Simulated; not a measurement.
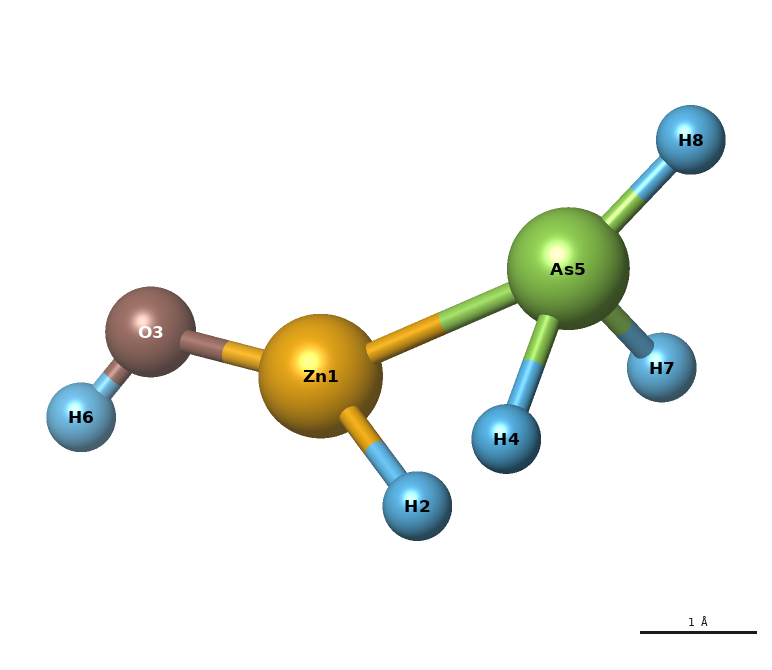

The view is orthographic, and the bar gives the scale. The geometry was computed by a saddle-point search with PBE0-D4/def2-TZVP.

Reconstruct the coordinates (Å) as seen: x to the right, y up, z towards the viewer, origin at the mean of the atomic positions.

```xyz
8
AsH5OZn
Zn  -0.90  -0.17  -0.35
H   -0.06  -1.30   0.73
O   -2.36   0.21  -1.32
H    0.70  -0.72   1.32
As   1.24   0.75   0.64
H   -2.96  -0.53  -1.46
H    2.04  -0.10  -0.32
H    2.30   1.86   0.77
```

The calculation behind this (8 atoms in its input) took 3.9 s of wall time on 8 threads of Arm Neoverse V1. The host was shared with other jobs. The program was a development build.
